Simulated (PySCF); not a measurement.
# C9H11ClSi: what the fields show

Input

```
{"job": {"kind": "nmr", "xc": "PBE0", "basis": "pcSseg-1"}, "charge": 0, "multiplicity": 1}
C     -3.612629     0.391156     0.964594
C     -2.356810     0.838491     0.899585
C     -1.162888     0.009103     0.603531
C     -1.327017    -1.433723     0.139032
C     -0.641344    -1.207915    -0.988868
Cl    -0.127928    -2.213540    -2.276461
C     -0.343657     0.248667    -0.725843
C      0.843495     0.562642     0.178088
C      2.245926     0.894557    -0.158551
Si     3.177617    -0.510955    -1.038932
C      0.152750     0.341326     1.309818
H     -3.853963    -0.663351     0.801176
H     -4.444862     1.065484     1.181038
H     -2.151173     1.901690     1.073895
H     -1.762473    -2.321749     0.598201
H     -0.677836     0.991765    -1.464833
H      2.285564     1.768070    -0.833543
H      2.805946     1.163417     0.751667
H      3.046263    -1.782085    -0.267409
H      2.641234    -0.705128    -2.417240
H      4.623259    -0.137490    -1.130680
H      0.420249     0.339150     2.369509
```

Launched as:

```sh
OMP_NUM_THREADS=2 python probes_run.py task.json out
```

Geometry: PBE0-D3(BJ)/def2-SVP.

The calculation used PBE0/pcSseg-1, SCF density, gas phase, non-relativistic in PySCF 2.14.0.

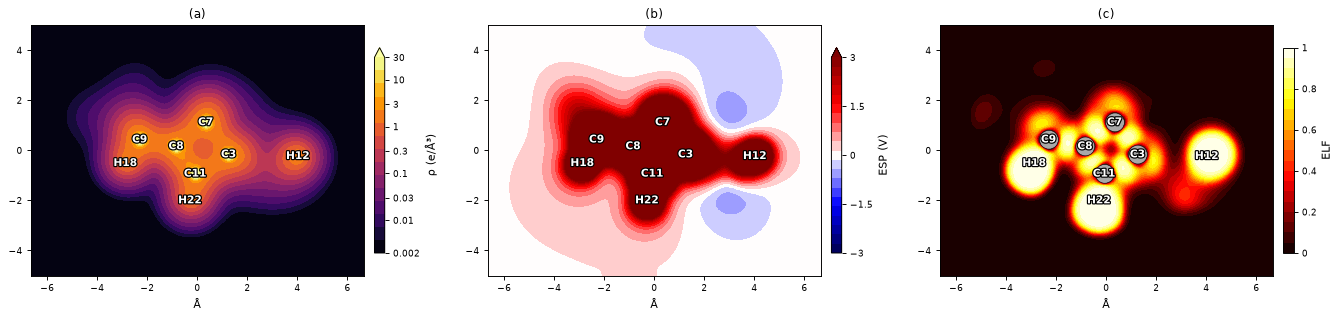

Figure 1. (a) total electron density; (b) electrostatic potential; (c) electron localisation function on the plane of atoms C7, C8 and C9. Grey discs cover the atomic cores in the ELF map.

What do the fields say about this system?

- Atoms in the plane: C and H.
- C–C (1.34 Å): ρ is about 2.2 e/Å³ halfway; the ELF peaks at about 0.90 between the atoms (a multiple bond).
- C–H (1.10 Å): ρ is about 1.9 e/Å³ halfway; the ELF climbs to about 1 towards the hydrogen, as it does in any bond to H; a covalent bond by its length.
- C–C (1.48 Å): the density is about 1.7 e/Å³ at the midpoint; the ELF peaks at about 0.95 between the atoms; a covalent bond.
- C–C (1.53 Å): ρ is about 1.6 e/Å³ halfway; the ELF peaks at about 0.95 between the atoms, as expected for a covalent bond.
- In this plane, outside the dense part of the molecule, the potential is most negative (−0.6 V) near C1, which lies off the plane.

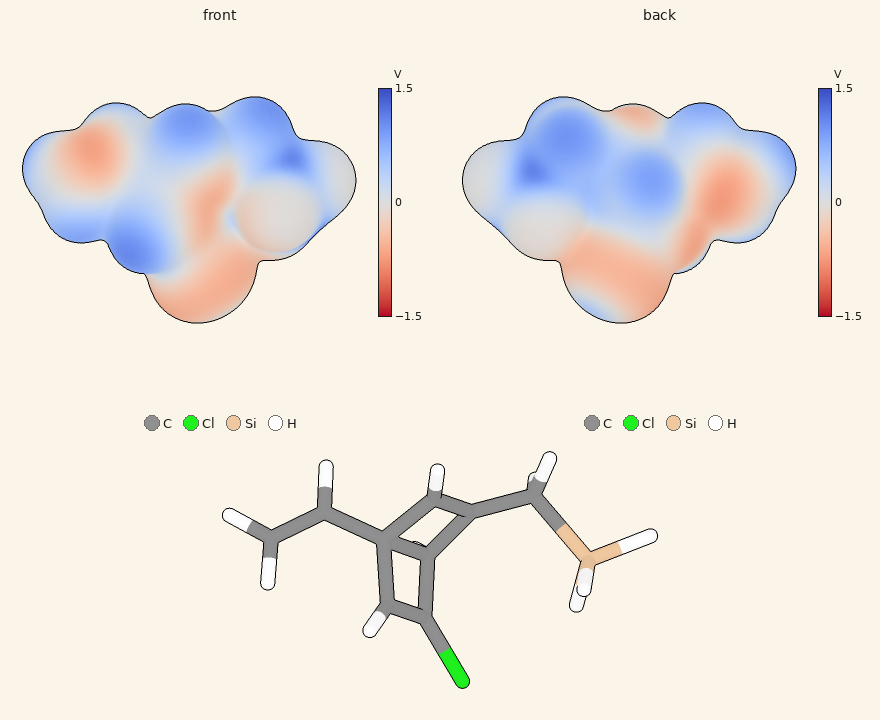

Figure 2. The molecular electrostatic potential painted on the density surface at 0.002 e/bohr³, seen from the front and from behind; the colour scale runs from red (negative) to blue (positive). The bare structure is drawn below in the same view.

Describe the electrostatic potential map.

The most negative region (about −0.7 V) lies over the π face of C1 and C2, the most positive (about +1.0 V) over Si10 and H15. Cl6 shows a σ-hole: about +0.4 V at the tip opposite its bond, against about −0.5 V on its flanks.

What dipole moment does the calculation give?

Its dipole moment is 1.71 D.

The PBE0/pcSseg-1 NMR shielding run behind this (22 atoms in its input) needed 52 s of wall time on 2 threads of Intel Xeon Platinum 8559C, with a peak memory of 2.1 GiB. The host was shared with other jobs.
